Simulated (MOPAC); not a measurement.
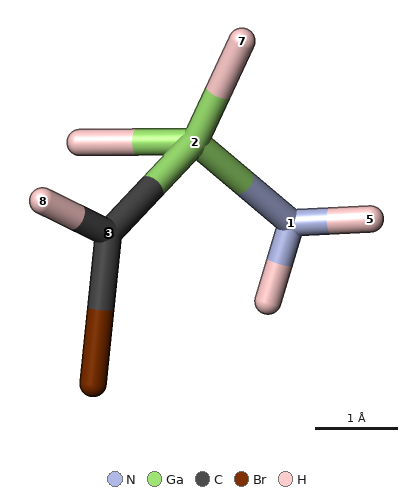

Fig. 1: The structure as given in the input (stick view, seen at a tilt; atoms are numbered from 1 in the order of the input). Sticks mark near contacts.

Saddle-point search of CH₅BrGaN

The run: saddle-point search of CH₅BrGaN. Method and program: PM6-D3H4X, closed shell, dispersion D3H4X (MOPAC 23.2.5).

The geometry was optimised with PM6-D3H4X.

Input (input.mop):
```
PM6-D3H4X CYCLES=150 TS GNORM=0.1 AUX(PRECISION=6) T=10M THREADS=1
CH5BrGaN

N     -0.387398 +1     1.544425 +1    -1.009490 +1
Ga     0.974469 +1     0.576890 +1    -0.088614 +1
C      0.364458 +1    -1.164816 +1     0.536855 +1
Br    -1.457280 +1    -1.626546 +1     0.652063 +1
H     -0.258602 +1     1.555368 +1    -2.023698 +1
H     -1.339390 +1     1.272768 +1    -0.760359 +1
H      2.322424 +1     0.652363 +1    -0.705375 +1
H      0.982652 +1    -1.812000 +1     1.178560 +1
H      0.782390 +1     0.731273 +1     1.438397 +1
```

Machine: 1 thread of Arm Neoverse N1, 98 GiB of memory available, shared host.

Command:
```bash
mopac input.mop
```

Output:
```
MOPAC v23.2.5
PM6-D3H4X CALCULATION RESULTS

 *  PM6-D3H4   - CORRECT DISPERSION AND HYDROGEN BOND TERMS USING THE D3H4 METHOD
 *  TS         - USE EF ROUTINE FOR TS SEARCH
 *  THREADS=1  - MULTI-THREADING NOT USED
 *  CYCLES=    - DO A MAXIMUM OF 150 STEPS
 *  GNORM      - EXIT WHEN GRADIENT NORM DROPS BELOW 0.100
 *  AUX        - OUTPUT AUXILIARY INFORMATION
PM6-D3H4X CYCLES=150 TS GNORM=0.1 AUX(PRECISION=6) T=10M THREADS=1
 CH5BrGaN

   ATOM   CHEMICAL          X               Y               Z
  NUMBER   SYMBOL      (ANGSTROMS)     (ANGSTROMS)     (ANGSTROMS)

     1       N         -0.38739800  *   1.54442500  *  -1.00949000  *
     2      Ga          0.97446900  *   0.57689000  *  -0.08861400  *
     3       C          0.36445800  *  -1.16481600  *   0.53685500  *
     4      Br         -1.45728000  *  -1.62654600  *   0.65206300  *
     5       H         -0.25860200  *   1.55536800  *  -2.02369800  *
     6       H         -1.33939000  *   1.27276800  *  -0.76035900  *
     7       H          2.32242400  *   0.65236300  *  -0.70537500  *
     8       H          0.98265200  *  -1.81200000  *   1.17856000  *
     9       H          0.78239000  *   0.73127300  *   1.43839700  *

          CARTESIAN COORDINATES

    NO.       ATOM           X           Y           Z

     1         N         -0.3874      1.5444     -1.0095
     2        Ga          0.9745      0.5769     -0.0886
     3         C          0.3645     -1.1648      0.5369
     4        Br         -1.4573     -1.6265      0.6521
     5         H         -0.2586      1.5554     -2.0237
     6         H         -1.3394      1.2728     -0.7604
     7         H          2.3224      0.6524     -0.7054
     8         H          0.9827     -1.8120      1.1786
     9         H          0.7824      0.7313      1.4384

           Empirical Formula: C H5 N Ga Br  =     9 atoms

      MOLECULAR POINT GROUP   :   C1

      RHF CALCULATION, NO. OF DOUBLY OCCUPIED LEVELS = 12

          Transition state refinement using EF

          HESSIAN CALCULATED NUMERICALLY

 CYCLE:     1 TIME:   0.090 TIME LEFT: 10.00M  GRAD.:     1.562 HEAT:  79.69241
 CYCLE:     2 TIME:   0.004 TIME LEFT: 10.00M  GRAD.:     1.989 HEAT:  79.70239
 CYCLE:     3 TIME:   0.004 TIME LEFT: 10.00M  GRAD.:     0.330 HEAT:  79.69872
 CYCLE:     4 TIME:   0.004 TIME LEFT: 10.00M  GRAD.:     1.200 HEAT:  79.69956
 CYCLE:     5 TIME:   0.004 TIME LEFT: 10.00M  GRAD.:     0.110 HEAT:  79.69784
 CYCLE:     6 TIME:   0.004 TIME LEFT: 10.00M  GRAD.:     0.049 HEAT:  79.69778

     GRADIENT =  0.04939 IS LESS THAN CUTOFF =  0.10000

 -------------------------------------------------------------------------------
 PM6-D3H4X CYCLES=150 TS GNORM=0.1 AUX(PRECISION=6) T=10M THREADS=1
 CH5BrGaN

     GEOMETRY OPTIMISED USING EIGENVECTOR FOLLOWING (TS).
     SCF FIELD WAS ACHIEVED

                              PM6-D3H4X CALCULATION

          FINAL HEAT OF FORMATION =         79.69778 KCAL/MOL =     333.45553 KJ/MOL

          COSMO AREA              =        127.66 SQUARE ANGSTROMS
          COSMO VOLUME            =        116.32 CUBIC ANGSTROMS

          GRADIENT NORM           =          0.04939          =       0.01646 PER ATOM
          IONIZATION POTENTIAL    =          8.788433 EV
          HOMO LUMO ENERGIES (EV) =         -8.788 -2.179
          NO. OF FILLED LEVELS    =         12
          MOLECULAR WEIGHT        =        180.6962         POINT GROUP:  C1

          MOLECULAR DIMENSIONS (Angstroms)

            Atom       Atom       Distance
            H     8    H     5     4.83803
            H     7   Br     4     4.35031
            H     5    H     9     1.86403

          SCF CALCULATIONS        =         34

          WALL-CLOCK TIME         =      0.121 SECONDS
          COMPUTATION TIME        =      0.123 SECONDS

   ATOM   CHEMICAL          X               Y               Z
  NUMBER   SYMBOL      (ANGSTROMS)     (ANGSTROMS)     (ANGSTROMS)

     1       N         -0.38917698  *   1.54891417  *  -1.00739180  *
     2      Ga          0.97129952  *   0.57301156  *  -0.09465773  *
     3       C          0.36502860  *  -1.16372271  *   0.53206581  *
     4      Br         -1.45680830  *  -1.62602696  *   0.66325457  *
     5       H         -0.21849425  *   1.62755649  *  -2.01269532  *
     6       H         -1.33999304  *   1.22791777  *  -0.81775592  *
     7       H          2.32789706  *   0.66712391  *  -0.68722137  *
     8       H          0.98769289  *  -1.81437635  *   1.16609820  *
     9       H          0.75919707  *   0.69868036  *   1.43843422  *

                             CARTESIAN COORDINATES

   1    N       -0.389176978     1.548914168    -1.007391796
   2   Ga        0.971299521     0.573011562    -0.094657726
   3    C        0.365028596    -1.163722709     0.532065814
   4   Br       -1.456808305    -1.626026963     0.663254565
   5    H       -0.218494247     1.627556490    -2.012695322
   6    H       -1.339993040     1.227917765    -0.817755916
   7    H        2.327897056     0.667123913    -0.687221371
   8    H        0.987692894    -1.814376349     1.166098199
   9    H        0.759197075     0.698680365     1.438434223

           Empirical Formula: C H5 N Ga Br  =     9 atoms

      MOLECULAR POINT GROUP   :   C1

                  EIGENVALUES
 -28.62848 -27.82694 -24.57730 -18.52511 -16.08943 -15.19269 -13.33931 -13.04129
 -12.13842 -11.53345 -10.96478  -8.78843  -2.17884  -0.95119   1.69216   2.57953
   3.63741   3.90086   5.02339   6.31150   7.65923 111.73616 111.78129 111.95744
 112.18580 112.20251

              NET ATOMIC CHARGES AND DIPOLE CONTRIBUTIONS

  ATOM NO.   TYPE          CHARGE      No. of ELECS.   s-Pop       p-Pop       d-Pop
    1          N          -0.492675        5.4927     1.56209     3.93059
    2         Ga          -0.555694        3.5557     1.23035     2.32534
    3          C           0.211958        3.7880     1.35432     2.43373
    4         Br          -0.062707        7.0627     1.98566     5.06948     0.00756
    5          H           0.215680        0.7843     0.78432
    6          H           0.208208        0.7918     0.79179
    7          H           0.192890        0.8071     0.80711
    8          H           0.114659        0.8853     0.88534
    9          H           0.167682        0.8323     0.83232
 DIPOLE           X         Y         Z       TOTAL
 POINT-CHG.     0.885    -2.794     1.240     3.182
 HYBRID        -1.572    -1.252     0.406     2.050
 SUM           -0.687    -4.046     1.645     4.422

          ATOMIC ORBITAL ELECTRON POPULATIONS

     Atom    s        px        py        pz      x^2-y^2     xz        z^2       yz        xy
    1  N   1.56209   1.14406   1.55628   1.23025
    2 Ga   1.23035   0.91108   0.54917   0.86510
    3  C   1.35432   0.85034   0.70901   0.87437
    4 Br   1.98566   1.24841   1.88820   1.93287   0.00316   0.00112   0.00124   0.00021   0.00184
    5  H   0.78432
    6  H   0.79179
    7  H   0.80711
    8  H   0.88534
    9  H   0.83232

 *                    *
 * JOB ENDED NORMALLY *
 *                    *

 TOTAL JOB TIME:             0.12 SECONDS

 == MOPAC DONE ==
```

Trajectory as extended XYZ (Å, eV, eV/Å), 6 frames, from step=0 to step=5:
```
9
Properties=species:S:1:pos:R:3:forces:R:3 step=0 energy=3.45579
N    -0.3874    1.5444   -1.0095    0.0008  -0.0017   0.0039
Ga    0.9745    0.5769   -0.0886    0.0065   0.0073   0.0206
C     0.3645   -1.1648    0.5369   -0.0059  -0.0179  -0.0235
Br   -1.4573   -1.6265    0.6521   -0.0027  -0.0060   0.0045
H    -0.2586    1.5554   -2.0237    0.0078   0.0039   0.0040
H    -1.3394    1.2728   -0.7604   -0.0079  -0.0056  -0.0094
H     2.3224    0.6524   -0.7054   -0.0149  -0.0080   0.0021
H     0.9827   -1.8120    1.1786    0.0011  -0.0167  -0.0014
H     0.7824    0.7313    1.4394    0.0153   0.0447  -0.0008
9
Properties=species:S:1:pos:R:3:forces:R:3 step=1 energy=3.45622
N    -0.3885    1.5489   -1.0073   -0.0242  -0.0093  -0.0276
Ga    0.9719    0.5731   -0.0954    0.0048  -0.0042  -0.0011
C     0.3660   -1.1636    0.5346   -0.0001   0.0092   0.0053
Br   -1.4567   -1.6259    0.6608    0.0023   0.0000   0.0015
H    -0.2274    1.6144   -2.0169   -0.0152  -0.0055   0.0544
H    -1.3414    1.2390   -0.8022    0.0416   0.0116  -0.0251
H     2.3288    0.6669   -0.6879   -0.0077  -0.0011   0.0020
H     0.9863   -1.8110    1.1745   -0.0017  -0.0005  -0.0074
H     0.7585    0.6957    1.4383    0.0003  -0.0001  -0.0020
9
Properties=species:S:1:pos:R:3:forces:R:3 step=2 energy=3.45606
N    -0.3881    1.5492   -1.0084   -0.0078  -0.0018  -0.0016
Ga    0.9713    0.5735   -0.0944   -0.0006  -0.0007  -0.0001
C     0.3652   -1.1637    0.5321   -0.0006  -0.0019  -0.0007
Br   -1.4567   -1.6262    0.6627   -0.0003   0.0004   0.0004
H    -0.2228    1.6179   -2.0155   -0.0007   0.0016   0.0062
H    -1.3401    1.2361   -0.8103    0.0083   0.0006  -0.0041
H     2.3280    0.6672   -0.6866    0.0005  -0.0003  -0.0003
H     0.9878   -1.8144    1.1663   -0.0003   0.0003   0.0003
H     0.7577    0.6972    1.4388    0.0014   0.0018  -0.0001
9
Properties=species:S:1:pos:R:3:forces:R:3 step=3 energy=3.45610
N    -0.3900    1.5489   -1.0066   -0.0129  -0.0017  -0.0202
Ga    0.9711    0.5728   -0.0945   -0.0006   0.0008  -0.0011
C     0.3645   -1.1639    0.5311    0.0007  -0.0006  -0.0012
Br   -1.4570   -1.6261    0.6644   -0.0002  -0.0001  -0.0016
H    -0.2119    1.6388   -2.0108   -0.0137  -0.0084   0.0311
H    -1.3404    1.2182   -0.8268    0.0257   0.0111  -0.0102
H     2.3274    0.6668   -0.6879    0.0019  -0.0002  -0.0008
H     0.9880   -1.8153    1.1635    0.0002  -0.0008   0.0015
H     0.7614    0.7021    1.4380   -0.0010  -0.0002   0.0024
9
Properties=species:S:1:pos:R:3:forces:R:3 step=4 energy=3.45603
N    -0.3888    1.5494   -1.0078    0.0012   0.0001   0.0022
Ga    0.9711    0.5731   -0.0946    0.0007   0.0000  -0.0003
C     0.3649   -1.1638    0.5317    0.0000   0.0002   0.0001
Br   -1.4568   -1.6264    0.6637   -0.0002   0.0004  -0.0007
H    -0.2179    1.6280   -2.0129    0.0010   0.0006  -0.0023
H    -1.3396    1.2288   -0.8185   -0.0025  -0.0009   0.0011
H     2.3280    0.6672   -0.6867   -0.0002  -0.0002  -0.0001
H     0.9879   -1.8146    1.1653   -0.0001   0.0000   0.0002
H     0.7586    0.6985    1.4384    0.0001  -0.0002  -0.0002
9
Properties=species:S:1:pos:R:3:forces:R:3 step=5 energy=3.45602
N    -0.3892    1.5489   -1.0074   -0.0007  -0.0001  -0.0004
Ga    0.9713    0.5730   -0.0947   -0.0001  -0.0003   0.0000
C     0.3650   -1.1637    0.5321    0.0000  -0.0001  -0.0002
Br   -1.4568   -1.6260    0.6633   -0.0003   0.0001  -0.0002
H    -0.2185    1.6276   -2.0127   -0.0005   0.0001   0.0012
H    -1.3400    1.2279   -0.8178    0.0012   0.0003  -0.0004
H     2.3279    0.6671   -0.6872    0.0002   0.0000  -0.0002
H     0.9877   -1.8144    1.1661    0.0000   0.0000   0.0001
H     0.7592    0.6987    1.4384    0.0001   0.0000   0.0002
```

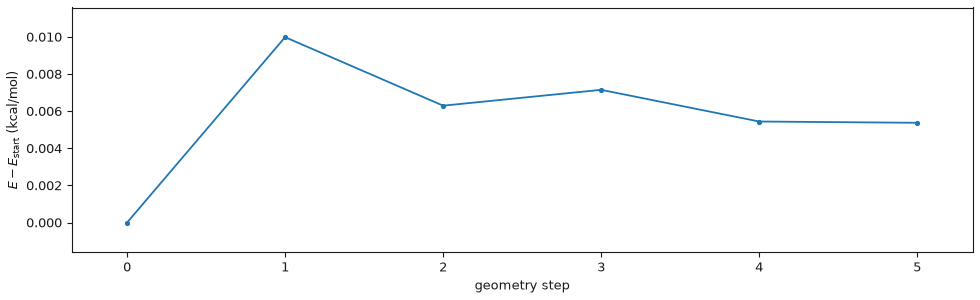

Fig. 2: Progress of the saddle-point search, step by step (steps are counted from 0).

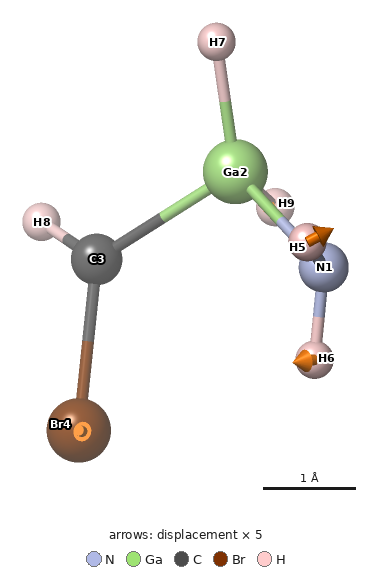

Fig. 3: The starting structure with the displacements as orange arrows, magnified 5 times (ball-and-stick view, seen at a tilt). The two geometries are laid on each other by the best rigid fit. The energy rises by 0.01 kcal/mol in 5 geometry steps. Largest force component: 0.045 eV/Å at the start, 0.0012 eV/Å at the end. H5 moves most after the best rigid fit: 0.066 Å. By element the largest moves are H 0.066 Å, Br 0.047 Å, Ga 0.015 Å, N 0.009 Å, C 0.008 Å. Among the contacts that change: Ga2–C3 1.949 → 1.943 Å, Ga2–H9 1.548 → 1.553 Å. (Atoms are counted from 1 in the order of the input.)

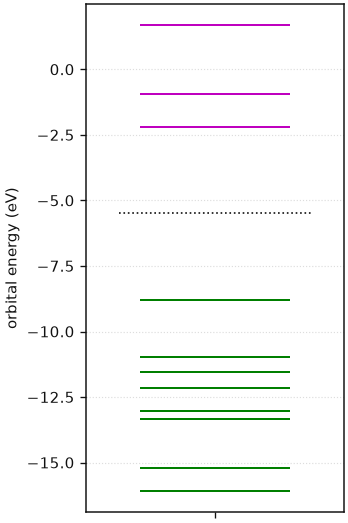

Fig. 4: Orbital energies near the frontier; the dotted line parts filled from empty levels, and levels within 0.02 eV of each other stand side by side. Highest filled −8.79 eV, lowest empty −2.18 eV, 6.61 eV apart.

Summary:

| quantity | value |
| --- | --- |
| outcome | converged |
| heat of formation | 79.70 kcal/mol |
| basis functions | 26 |
| largest force | 0.001 eV/Å |
| HOMO | −8.79 eV |
| LUMO | −2.18 eV |
| dipole moment | 4.42 D |
| peak memory | 0.12 GiB |

Remarks:

MOPAC's energies along a path are heats of formation.
